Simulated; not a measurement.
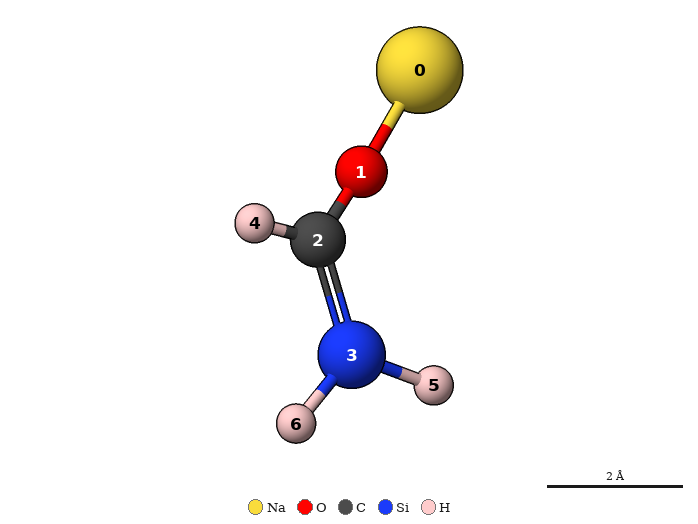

The structure as it stands in the input. Atoms are numbered from 0, in the order of the input.

Input file:

```yaml
crystal:
  periodic: [false, false, false]
  atoms:
    - {symbol: Na, position_ang: [-0.479090, -2.749230, 1.703790]}
    - {symbol: O, position_ang: [0.114870, -1.259460, 0.723250]}
    - {symbol: C, position_ang: [0.580090, -0.255340, 0.040030]}
    - {symbol: Si, position_ang: [-0.366960, 1.115330, -0.584040]}
    - {symbol: H, position_ang: [1.660780, -0.268820, -0.160080]}
    - {symbol: H, position_ang: [-1.799730, 1.250940, -0.390270]}
    - {symbol: H, position_ang: [0.290050, 2.166580, -1.332690]}
basis:
  gaussian: {orbitals: def2-TZVP}
hamiltonian: {xc: pbe0, dispersion: d4}
relax: {f_tol: 0.005, max_steps: 200}
```

It was started with:

```sh
dft run in.yaml --threads 2 --pin off --events-out ev --progress --plain --max-ram 4352MiB
```

Output (its end):

```
1017 factors; their error is unknown
mean field -15417.97715836 eV, -566.6002098896 hartree, gradient 8.5e-5 eV, S^2 0.000000; 1 other end points of the search recorded, 0 dependent functions left out
the calculation of the forces begins
reference -15417.97721265 eV, -566.6002118846 hartree; 21, 21 occupied and 128, 128 virtual orbitals, 1017 factors
Total energy: -15418.09479056 eV, -566.6045327932 hartree
Atom 0 at    -1.250983    -1.239969     1.365608 Å, force     0.000471    -0.000137    -0.000128 eV/Å
Atom 1 at     0.720122    -1.485012     0.415042 Å, force    -0.000700    -0.002919     0.001396 eV/Å
Atom 2 at     0.856985    -0.325919    -0.014074 Å, force    -0.001738     0.003888    -0.000688 eV/Å
Atom 3 at    -0.445979     1.052717     0.113190 Å, force     0.001069    -0.002206     0.001046 eV/Å
Atom 4 at     1.882150    -0.056340    -0.357236 Å, force     0.000623     0.000304    -0.000278 eV/Å
Atom 5 at    -1.591696     0.169536    -0.420191 Å, force    -0.000094    -0.000011    -0.000068 eV/Å
Atom 6 at    -0.170589     1.884987    -1.102349 Å, force     0.000368     0.001081    -0.001280 eV/Å
Dipole moment:    -0.664886    -0.788629     0.634902 e Å
```

Run time: the PBE0-D4/def2-TZVP relaxation behind this (7 atoms in its input) needed 2.3 min (wall time) on 2 threads of Arm Neoverse V1. The host was shared with other jobs. The program was a development build.
